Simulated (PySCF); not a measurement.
# C4H12BN: what the fields show

```xyz
18

C     2.7999    0.3332    0.0035
C     1.3372    0.7239   -0.2137
B     0.3122   -0.4915   -0.0784
N    -1.0347   -0.3462   -0.3563
C    -1.6719    0.8792   -0.7823
C    -1.9942   -1.4226   -0.2499
H     3.4541    1.2015   -0.0708
H     2.9343   -0.1132    0.9861
H     3.1133   -0.3937   -0.7424
H     1.2575    1.1904   -1.2005
H     1.0837    1.5059    0.5098
H     0.6849   -1.5486    0.2724
H    -0.9386    1.6732   -0.8773
H    -2.1658    0.7379   -1.7496
H    -2.4320    1.1871   -0.0563
H    -2.7789   -1.1700    0.4710
H    -2.4723   -1.6081   -1.2177
H    -1.4977   -2.3322    0.0760
```

Geometry: GFN2-xTB.

Computed with PBE0/pcSseg-1, SCF density, gas phase, non-relativistic in PySCF.

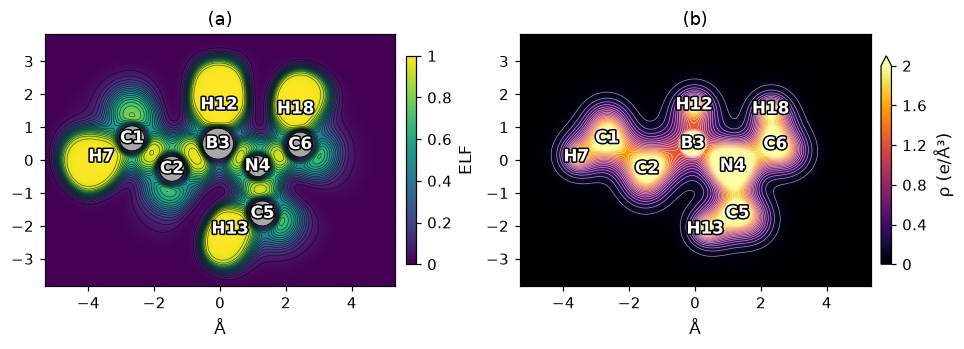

Figure 1. (a) ELF; (b) electron density on the plane of atoms B3, N4 and C5. Grey discs cover the atomic cores in the ELF map.

Q: Interpret the plot.

A:
- The section cuts through C, B, N and H sites.
- B–N (1.38 Å): the density is about 2 e/Å³ at the midpoint; the ELF peaks at about 0.95 between the atoms (a short, strongly polar bond).
- C–N (1.45 Å): ρ at the midpoint is about 1.9 e/Å³; the ELF peaks at about 0.95 between the atoms, as expected for a covalent bond.
- C–C (1.53 Å): ρ at the midpoint is about 1.6 e/Å³; the ELF peaks at about 0.95 between the atoms, as expected for a covalent bond.
- C–B (1.60 Å): ρ is about 1.4 e/Å³ halfway; the ELF peaks at about 1 between the atoms (a covalent bond).
- C–H (1.08 Å): ρ at the midpoint is about 2 e/Å³; the ELF climbs to about 1 towards the hydrogen, as it does in any bond to H (an ordinary covalent bond to hydrogen).

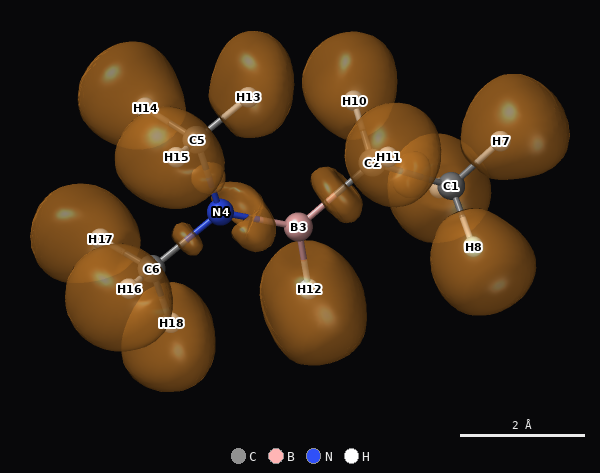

Figure 2. Isosurface of the ELF at 0.85 (orange), seen at a tilt. Core shells and regions of very low density are left out.

Q: Identify the bonds, lone pairs and shells in this picture.

A: The ELF exceeds this value in one region between bonded B–C atoms (shared pairs), one region between bonded B–N atoms (shared pairs), one region between bonded C–C atoms (shared pairs), two regions between bonded C–N atoms (shared pairs) and twelve regions around hydrogen nuclei.

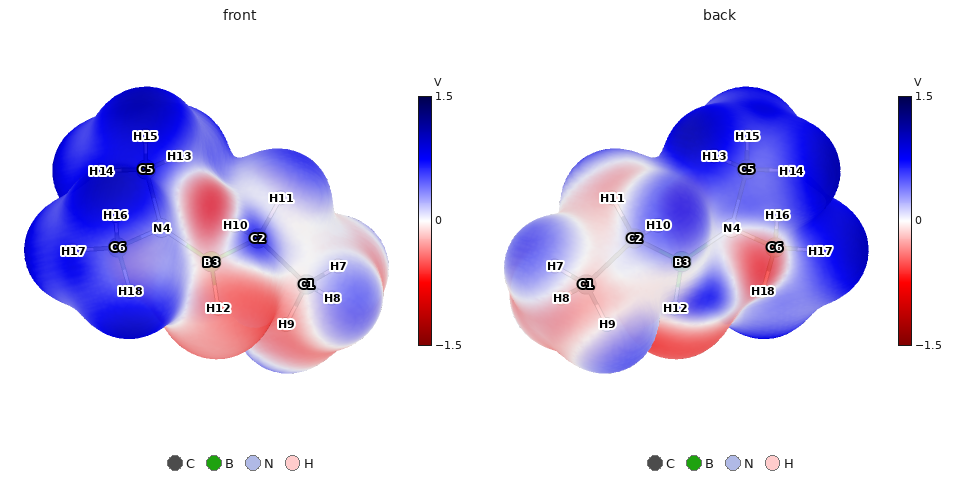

Figure 3. The molecular electrostatic potential painted on the density surface at 0.004 e/bohr³, seen from the front and from behind; red is negative and blue positive.

Q: Which sites attract a positive test charge, and which a negative one?

A: A positive charge is drawn to the negative regions and a negative charge to the positive ones. The most negative region (about −0.5 V) lies over N4 and H12, the most positive (about +1.0 V) over the H atoms.

Q: What dipole moment does the calculation give?

A: Its dipole moment is 1.94 D.

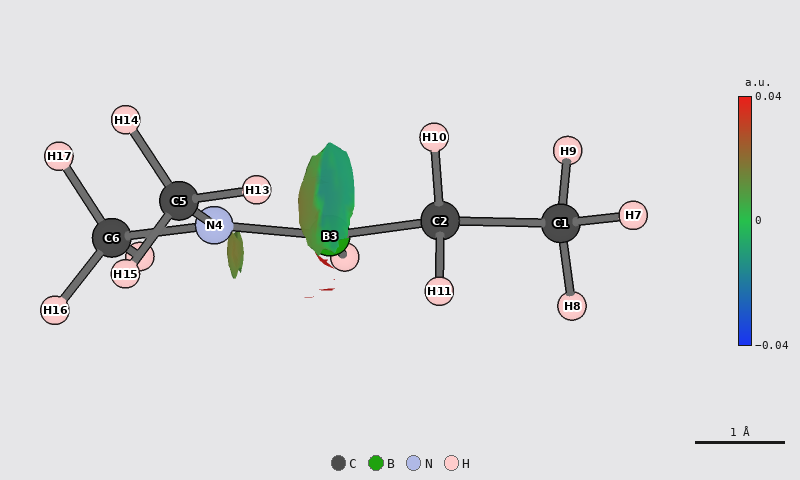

Figure 4. Non-covalent interaction (NCI) plot: the surface where the reduced density gradient is 0.6, for densities under 0.05 a.u., coloured by sign(λ₂)ρ; seen from one side.

Q: Identify the weak interactions.

A:
- Between H13 and C5 on one side and C2 and B3 on the other: a weak contact, attractive (blue-green) on one side and crowded (olive to red) on the other
- Near H18, H12 and B3: mostly steric crowding (olive to red)

Run time: the PBE0/pcSseg-1 NMR shielding run behind this (18 atoms in its input) took 22 s of wall time on one thread of Arm Neoverse V2, with a peak memory of 0.73 GiB. The host was shared, so the time is rough.
